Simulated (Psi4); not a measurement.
**Run report: B$_{2}$H$_{7}$ (charge −1), stability calculation**

System: B$_{2}$H$_{7}$, charge −1.
Method: HF/DZP, RHF, dispersion D4 (Psi4 1.11).

The geometry comes from this level: GFN2-xTB.

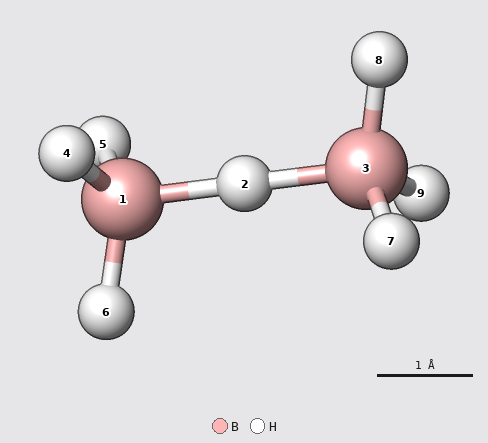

The structure as given in the input (ball-and-stick view, seen at a tilt; atoms are numbered from 1 in the order of the input).

Input file (b2h7.py)
```python
import psi4

psi4.set_memory(1600000000)
psi4.set_num_threads(1)
psi4.core.set_output_file('output.dat', False)

with open('b2h7.xyz') as f:
    atoms = ''.join(f.readlines()[2:])
mol = psi4.geometry('-1 1\n' + atoms + '')

psi4.set_options(dict(basis='DZP', scf_type='pk', stability_analysis='check'))

e, wfn = psi4.energy("hf-d4", return_wfn=True)
print(f'total energy {e:.8f} hartree = {e * 27.211386:.5f} eV')
```

File b2h7.xyz
```
9
B2H7
B      0.998980     0.432440    -0.745020
H     -0.001410     0.003060     0.001110
B     -0.997930    -0.431900     0.744300
H      0.693930     1.535020    -1.106020
H      1.967190     0.430160    -0.036430
H      1.091060    -0.342710    -1.656210
H     -1.902880    -0.657850    -0.011110
H     -1.250220     0.453020     1.515040
H     -0.598710    -1.421240     1.294350
```

Run as:
```bash
python b2h7.py
```

What the program printed
```
=> Loading Basis Set <=

    Name: DZP
    Role: ORBITAL
    Keyword: BASIS

   => HF-D4(BJ,EEQ)ATM: Empirical Dispersion <=

        a1 =       0.449592
        a2 =       3.357436
       alp =      16.000000
        s6 =       1.000000
        s8 =       1.616798
        s9 =       1.000000
        ga =       3.000000
        gc =       2.000000
        wf =       6.000000

         ---------------------------------------------------------
                                   SCF
                              RHF Reference
                        1 Threads,   1525 MiB Core
         ---------------------------------------------------------

  ==> Geometry <==

    Molecular point group: c1
    Full point group: C1

    Geometry (in Angstrom), charge = -1, multiplicity = 1:

       Center              X                  Y                   Z               Mass
    ------------   -----------------  -----------------  -----------------  -----------------
         B            0.998618444844     0.432254235625    -0.744772660815    11.009305360000
         H           -0.001771555156     0.002874235625     0.001357339185     1.007825032230
         B           -0.998291555156    -0.432085764375     0.744547339185    11.009305360000
         H            0.693568444844     1.534834235625    -1.105772660815     1.007825032230
         H            1.966828444844     0.429974235625    -0.036182660815     1.007825032230
         H            1.090698444844    -0.342895764375    -1.655962660815     1.007825032230
         H           -1.903241555156    -0.658035764375    -0.010862660815     1.007825032230
         H           -1.250581555156     0.452834235625     1.515287339185     1.007825032230
         H           -0.599071555156    -1.421425764375     1.294597339185     1.007825032230

  Running in c1 symmetry.

  Rotational constants: A =      2.09750  B =      0.28678  C =      0.28676 [cm^-1]
  Rotational constants: A =  62881.45191  B =   8597.45326  C =   8596.94655 [MHz]
  Nuclear repulsion =   31.711539736682294

  Charge       = -1
  Multiplicity = 1
  Electrons    = 18
  Nalpha       = 9
  Nbeta        = 9

  ==> Algorithm <==

  SCF Algorithm Type is PK.
  DIIS enabled.
  MOM disabled.
  Fractional occupation disabled.
  Guess Type is SAD.
  Energy threshold   = 1.00e-06
  Density threshold  = 1.00e-06
  Integral threshold = 1.00e-12

  ==> Primary Basis <==

  Basis Set: DZP
    Blend: DZP
    Number of shells: 35
    Number of basis functions: 67
    Number of Cartesian functions: 67
    Spherical Harmonics?: false
    Max angular momentum: 2

  ==> Integral Setup <==

  Using in-core PK algorithm.
   Calculation information:
      Number of atoms:                   9
      Number of AO shells:              35
      Number of primitives:             65
      Number of atomic orbitals:        67
      Number of basis functions:        67

      Integral cutoff                 1.00e-12
      Number of threads:                 1

  Performing in-core PK
  Using 5191562 doubles for integral storage.
  We computed 188791 shell quartets total.
  Whereas there are 198765 unique shell quartets.

  ==> DiskJK: Disk-Based J/K Matrices <==

    J tasked:                  Yes
    K tasked:                  Yes
    wK tasked:                  No
    Memory [MiB]:             1144
    Schwarz Cutoff:          1E-12

  Minimum eigenvalue in the overlap matrix is 6.3281840206E-03.
  Reciprocal condition number of the overlap matrix is 1.0152703143E-03.
    Using symmetric orthogonalization.

  ==> Pre-Iterations <==

  SCF Guess: Superposition of Atomic Densities via on-the-fly atomic UHF (no occupation information).

   -------------------------
    Irrep   Nso     Nmo
   -------------------------
     A         67      67
   -------------------------
    Total      67      67
   -------------------------

  ==> Iterations <==

                        Total Energy        Delta E     RMS |[F,P]|

   @RHF iter SAD:   -52.24172528260586   -5.22417e+01   0.00000e+00
   @RHF iter   1:   -53.37058665715422   -1.12886e+00   3.39794e-03 ADIIS/DIIS
   @RHF iter   2:   -53.41356101336134   -4.29744e-02   8.18201e-04 ADIIS/DIIS
   @RHF iter   3:   -53.41579784675764   -2.23683e-03   1.76531e-04 ADIIS/DIIS
   @RHF iter   4:   -53.41599868080709   -2.00834e-04   2.27428e-05 DIIS
   @RHF iter   5:   -53.41600291833419   -4.23753e-06   3.95276e-06 DIIS
   @RHF iter   6:   -53.41600303505965   -1.16725e-07   3.98198e-07 DIIS
  Energy and wave function converged.

    SO Integrals not on disk. Computing...done.
	Presorting SO-basis two-electron integrals.
	Sorting File: SO Ints (nn|nn) nbuckets = 1
	Constructing frozen core operators
	Starting first half-transformation.
	Sorting half-transformed integrals.
	First half integral transformation complete.
	Starting second half-transformation.
	Two-electron integral transformation complete.
	Starting first half-transformation.
	Sorting half-transformed integrals.
	First half integral transformation complete.
	Starting second half-transformation.
	Two-electron integral transformation complete.
    Lowest singlet (RHF->RHF) stability eigenvalues:
       A 0.328130         A 0.328207         A 0.346789         A 0.346887
       A 0.350996

    Lowest triplet (RHF->UHF) stability eigenvalues:
       A 0.169014         A 0.274693         A 0.274773         A 0.290406
       A 0.290505

  ==> Post-Iterations <==

    Orbital Energies [Eh]
    ---------------------

    Doubly Occupied:

       1A     -7.373699     2A     -7.373247     3A     -0.556267
       4A     -0.468013     5A     -0.263190     6A     -0.263099
       7A     -0.260994     8A     -0.242681     9A     -0.242609

    Virtual:

      10A      0.307393    11A      0.383359    12A      0.391165
      13A      0.391174    14A      0.412025    15A      0.412111
      16A      0.512509    17A      0.604534    18A      0.645596
      19A      0.657280    20A      0.657379    21A      0.675882
      22A      0.675978    23A      0.699181    24A      0.972222
      25A      1.052616    26A      1.449701    27A      1.449797
      28A      1.464632    29A      1.464729    30A      1.532351
      31A      1.539948    32A      1.672140    33A      1.672233
      34A      1.723211    35A      1.790589    36A      1.790683
      37A      2.080712    38A      2.266555    39A      2.266828
      40A      2.272940    41A      2.273139    42A      2.340473
      43A      2.340920    44A      2.347120    45A      2.347249
      46A      2.529137    47A      2.641972    48A      2.642163
      49A      2.755429    50A      2.798968    51A      2.884568
      52A      2.884808    53A      3.009748    54A      3.010112
      55A      3.128720    56A      3.128991    57A      3.390230
      58A      3.507772    59A      3.656353    60A      3.656637
      61A      3.672080    62A      3.672352    63A      3.949983
      64A      5.152355    65A      5.291371    66A     21.085041
      67A     21.437744

    Final Occupation by Irrep:
              A
    DOCC [     9 ]
    NA   [     9 ]
    NB   [     9 ]

  @RHF Final Energy:   -53.41600303505965

   => Energetics <=

    Nuclear Repulsion Energy =             31.7115397366822940
    One-Electron Energy =                -136.1348246998901743
    Two-Electron Energy =                  51.0236003900199790
    Total Energy =                        -53.4160030350596458

Computation Completed

Properties will be evaluated at   0.000000,   0.000000,   0.000000 [a0]

Properties computed using the SCF density matrix

 Multipole Moments:

 ------------------------------------------------------------------------------------
     Multipole            Electronic (a.u.)      Nuclear  (a.u.)        Total (a.u.)
 ------------------------------------------------------------------------------------

 L = 1.  Multiply by 2.5417464519 to convert [e a0] to [Debye]
 Dipole X            :          0.0092076           -0.0036593            0.0055482
 Dipole Y            :          0.0048963           -0.0018859            0.0030104
 Dipole Z            :         -0.0066907            0.0025223           -0.0041683
 Magnitude           :                                                    0.0075644

 ------------------------------------------------------------------------------------

	total time  =          2 seconds =       0.03 minutes
```

Standard output
```
total energy -53.41600304 hartree = -1453.52348 eV
```

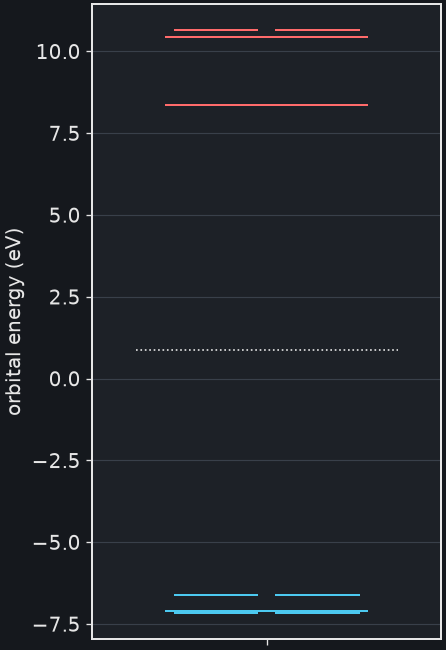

Orbital energies near the frontier; the dotted line parts filled from empty levels, and levels within 0.02 eV of each other stand side by side. Highest filled −6.60 eV, lowest empty 8.36 eV, 14.96 eV apart.

Key numbers

| quantity | value |
| --- | --- |
| outcome | converged |
| total energy | −53.416003 hartree |
| dispersion energy | −0.016318 hartree |
| basis functions | 67 |
| HOMO | −6.60 eV |
| LUMO | 8.36 eV |
| hardware | 1 thread of Intel Xeon (Sapphire Rapids), 64 GiB of memory available, shared host |
| wall time | 4.2 s |
| peak memory | 0.32 GiB |
